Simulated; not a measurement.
# Layer-resolved density of states of 1T-PtS₂ under alpha-Ga₂S₃ ferroelectric layer

The density of states of 1T-PtS₂ under alpha-Ga₂S₃ ferroelectric layer, projected onto the atoms of each layer (PBE-D3(BJ), 18 × 18 k-points in the plane). Symbols along the top name the layers, the dashed line is the valence edge. The brightest or darkest 1 % of values share one colour.

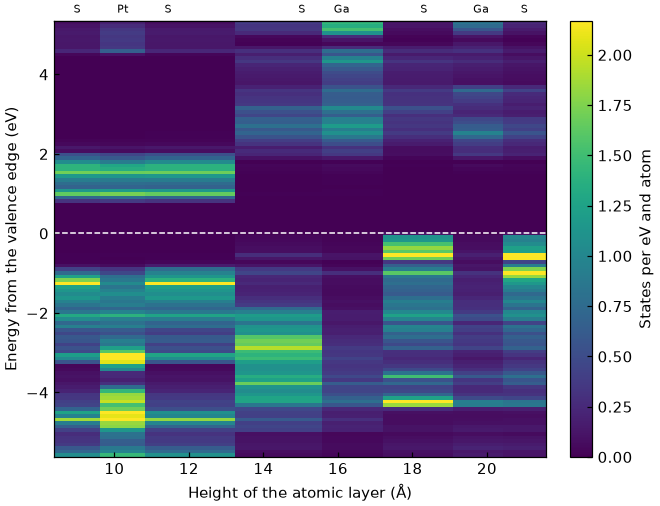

The lower sheet, 1T-PtS₂, has hardly any states from −0.9 to 0.9 eV, the upper one, alpha-Ga₂S₃ ferroelectric layer, from −0.1 to 1.9 eV. Both edges of alpha-Ga₂S₃ ferroelectric layer lie higher, so electrons come to rest in 1T-PtS₂ and holes in alpha-Ga₂S₃ ferroelectric layer: a staggered (type-II) alignment. Spin–orbit coupling is left out. Both sheets share one cell in the plane, so at least one of them is strained.

Values given without a source come from calculations.

Measured cost: 1.8 min on 2 threads of Intel Xeon at 2.50GHz (Skylake/Cascade Lake), shared host (SCF, bands and DOS, PBE-D3(BJ), Ga2PtS5, 8 atoms, k-mesh 18×18×1, cutoff 420 eV).
